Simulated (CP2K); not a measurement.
# Two attempts at CH6GeN− (SMILES N[CH2][GeH2-])

Wanted: a single-point energy of CH6GeN−, GFN2-xTB.

Program for the calculation: CP2K 2026.2.

### 1 The molecule

CH6GeN− has 9 atoms, charge -1, and is taken as a singlet. As SMILES, `N[CH2][GeH2-]`. Geometry: a GFN2-xTB relaxation, a rough one for these elements and not checked as a minimum.

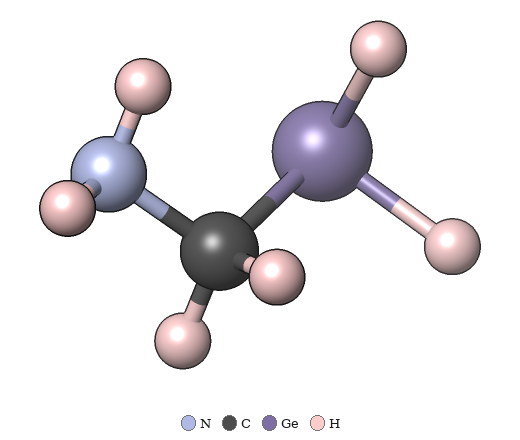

Viewed from a chosen angle; nitrogen light blue, carbon dark grey, germanium purple, hydrogen pink.

### 2 The input as first written

File run.inp:

```
&force_eval
  method Quickstep
  &dft
    charge -1
    &qs
      method XTB
      eps_default 1.0E-10
      &xtb
        gfn_type TBLITE
        &tblite
          method GFN2
        &end
        check_atomic_charges F
      &end
    &end
    &poisson
      periodic NONE
      poisson_solver ANALYTIC
    &end
    &scf
      scf_guess ATOMIC
      eps_scf 1.0E-06
      max_scf 2
      added_mos 2
      &diagonalization
        algorithm STANDARD
      &end
      &mixing
        method DIRECT_P_MIXING
        alpha 0.4
      &end
      &smear ON
        method FERMI_DIRAC
        electronic_temperature [K] 300
      &end
    &end
    &print
      &moments
        periodic F
        reference COM
        max_moment 1
      &end
      &mo ON
        energies T
        occupation_numbers T
        ndigits 6
        &each
          qs_scf 0
        &end
        add_last NUMERIC
      &end
      &hirshfeld OFF
      &end
    &end
  &end
  &subsys
    &cell
      abc 14.4 15.7 15.8
      periodic NONE
    &end
    &coord
      N     -0.897210     0.633630    -0.942700
      C      0.206330     0.555570     0.023260
      Ge    -0.332650    -0.778570     1.509020
      H     -1.124400    -0.326850    -1.189370
      H     -0.593850     1.088530    -1.808020
      H      0.350200     1.568590     0.429880
      H      1.154760     0.282380    -0.466220
      H     -0.064510    -2.114040     0.420630
      H      1.301340    -0.909240     2.023520
    &end
    &topology
      &center_coordinates
      &end
    &end
  &end
&end

&global
  project run
  run_type ENERGY
  print_level MEDIUM
&end
```

Command:

```console
$ OMP_NUM_THREADS=1 cp2k.psmp run.inp > run.out
```

Standard output:

```text
CP2K| version string:                                       CP2K version 2026.2
 CP2K| Input file name                                                   run.inp

 GLOBAL| Basis set file name                                           BASIS_SET
 GLOBAL| Potential file name                                           POTENTIAL
 GLOBAL| Coordinate file name                                      __STD_INPUT__
 GLOBAL| Method name                                                        CP2K
 GLOBAL| Project name                                                        run
 GLOBAL| Run type                                                         ENERGY
 GLOBAL| FFT library                                                       FFTW3
 GLOBAL| Diagonalization library                                       ScaLAPACK
 GLOBAL| Global print level                                               MEDIUM
 GLOBAL| Total number of message passing processes                             1
 GLOBAL| Number of threads for this process                                    1
 GLOBAL| CPU model name                                                  UNKNOWN

[... 48 lines left out ...]
 xTB| tblite SCC mixer min weight:                                     1.000E+00
[... 1 line left out ...]
 xTB| tblite SCC mixer weight factor:                                  1.000E-02
[... 141 lines left out ...]
  Core Hamiltonian energy:                                    -10.40952459022491
[... 1 line left out ...]
  Electrostatic energy:                                         0.18162555251223
[... 1 line left out ...]
  Non-self consistent dispersion energy:                        0.00000117923956
[... 2 lines left out ...]
  Fermi energy:                                                 0.00834684246084
[... 1 line left out ...]
  Total energy:                                               -10.15408738757481
  Total energy (extrapolated to T->0):                        -10.15408738757481

 *******************************************************************************
 *   ___                                                                       *
 *  /   \                                                                      *
 * [ABORT]                                                                     *
 *  \___/     SCF run NOT converged. To continue the calculation regardless,   *
 *    |             please set the keyword IGNORE_CONVERGENCE_FAILURE.         *
 *  O/|                                                                        *
 * /| |                                                                        *
 * / \                                                            qs_scf.F:702 *
 *******************************************************************************

 ===== Routine Calling Stack =====

            3 scf_env_do_scf
            2 qs_energies
            1 CP2K

Program received signal SIGABRT: Process abort signal.

Backtrace for this error:
#0  0x4fee7377f957 in ???
#1  0x4fee94034cac in __pthread_kill_implementation
#2  0x4fee93fdbfb7 in raise
#3  0x4fee93fc5d37 in abort
#4  0x4fee73e52d83 in ???
#5  0x4fee73e54297 in ???
#6  0x4fee74d299ab in ???
#7  0x4fee74d33c7b in ???
#8  0x4fee74ba555b in ???
#9  0x4fee7382a0cf in ???
#10  0x4fee7410745f in ???
#11  0x4fee74109d0b in ???
#12  0x4fee73820db3 in ???
#13  0x4fee7381ef13 in ???
#14  0x4fee93fc6573 in __libc_start_call_main
#15  0x4fee93fc6657 in __libc_start_main_impl
#16  0x4fee7381f06f in ???
#17  0xffffffffffffffff in ???
```

It took 0.22 s on 1 thread of Arm Neoverse V1, shared host.

### 3 What went wrong

The run stopped without converging.

The log says `\___/     SCF run NOT converged. To continue the calculation regardless,`. Cause: few scf steps. The sound run differs in this: SCF iteration cap 150 in place of 2.

### 4 Second attempt

File mol.inp:

```
&GLOBAL
 PROJECT mol
 RUN_TYPE ENERGY
 PRINT_LEVEL MEDIUM
&END GLOBAL
&FORCE_EVAL
 METHOD QS
 &DFT
  CHARGE -1
  &QS
   METHOD XTB
   EPS_DEFAULT 1.0E-10
   &XTB
    GFN_TYPE TBLITE
    &TBLITE
     METHOD GFN2
    &END TBLITE
    CHECK_ATOMIC_CHARGES F
   &END XTB
  &END QS
  &POISSON
   PERIODIC NONE
   POISSON_SOLVER ANALYTIC
  &END POISSON
  # SCF settings
  &SCF
   SCF_GUESS ATOMIC
   EPS_SCF 1.0E-06
   MAX_SCF 150
   ADDED_MOS 2
   &DIAGONALIZATION
    ALGORITHM STANDARD
   &END DIAGONALIZATION
   &MIXING
    METHOD DIRECT_P_MIXING
    ALPHA 0.4
   &END MIXING
   &SMEAR ON
    METHOD FERMI_DIRAC
    ELECTRONIC_TEMPERATURE [K] 300
   &END SMEAR
  &END SCF
  # extra output
  &PRINT
   &MOMENTS
    PERIODIC F
    REFERENCE COM
    MAX_MOMENT 1
   &END MOMENTS
   &MO ON
    ENERGIES T
    OCCUPATION_NUMBERS T
    NDIGITS 6
    &EACH
     QS_SCF 0
    &END EACH
    ADD_LAST NUMERIC
   &END MO
   &HIRSHFELD OFF
   &END HIRSHFELD
  &END PRINT
 &END DFT
 # atoms, cell and kinds
 &SUBSYS
  # vacuum box
  &CELL
   ABC 14.4 15.7 15.8
   PERIODIC NONE
  &END CELL
  &COORD
   N     -0.897210     0.633630    -0.942700
   C      0.206330     0.555570     0.023260
   Ge    -0.332650    -0.778570     1.509020
   H     -1.124400    -0.326850    -1.189370
   H     -0.593850     1.088530    -1.808020
   H      0.350200     1.568590     0.429880
   H      1.154760     0.282380    -0.466220
   H     -0.064510    -2.114040     0.420630
   H      1.301340    -0.909240     2.023520
  &END COORD
  &TOPOLOGY
   &CENTER_COORDINATES
   &END CENTER_COORDINATES
  &END TOPOLOGY
 &END SUBSYS
&END FORCE_EVAL
```

Command:

```console
$ OMP_NUM_THREADS=1 cp2k.psmp -i mol.inp > mol.out 2>&1
```

Standard output:

```text
CP2K| version string:                                       CP2K version 2026.2
 CP2K| Input file name                                                   mol.inp

 GLOBAL| Basis set file name                                           BASIS_SET
 GLOBAL| Potential file name                                           POTENTIAL
 GLOBAL| Coordinate file name                                      __STD_INPUT__
 GLOBAL| Method name                                                        CP2K
 GLOBAL| Project name                                                        mol
 GLOBAL| Run type                                                         ENERGY
 GLOBAL| FFT library                                                       FFTW3
 GLOBAL| Diagonalization library                                       ScaLAPACK
 GLOBAL| Global print level                                               MEDIUM
 GLOBAL| Total number of message passing processes                             1
 GLOBAL| Number of threads for this process                                    1
 GLOBAL| CPU model name                                                  UNKNOWN

[... 48 lines left out ...]
 xTB| tblite SCC mixer min weight:                                     1.000E+00
[... 1 line left out ...]
 xTB| tblite SCC mixer weight factor:                                  1.000E-02
[... 149 lines left out ...]
  *** SCF run converged in    12 steps ***
[... 2 lines left out ...]
  Repulsive potential energy:                                   0.08035444345093
[... 1 line left out ...]
  Self-consistent dispersion energy:                           -0.00758600599978
[... 2 lines left out ...]
  Electronic entropic energy:                                  -0.00000000000000
[... 2 lines left out ...]
  Total energy:                                               -10.20083160779578
[... 12 lines left out ...]
 TB_DIPOLE| Dipole type                                             non-periodic
[... 1 line left out ...]
 TB_DIPOLE| Moment [a.u.]          -1.35610183       0.47943247       0.52600449
[... 1 line left out ...]
 TB_DIPOLE| Derivative [a.u.]       0.00000000       0.00000000       0.00000000
[... 46 lines left out ...]
 -------------------------------------------------------------------------------
```

Wall time 0.26 s (1 thread of Arm Neoverse V1, shared host).

### 5 Outcome

At GFN2-xTB:

| quantity | value |
| --- | --- |
| total energy | -10.20083 Eh |
| HOMO energy | -3.53 eV |
| LUMO energy | 1.83 eV |
| HOMO–LUMO gap | 5.36 eV |

Mulliken charges run from -0.36 on N1 to +0.11 on H4.
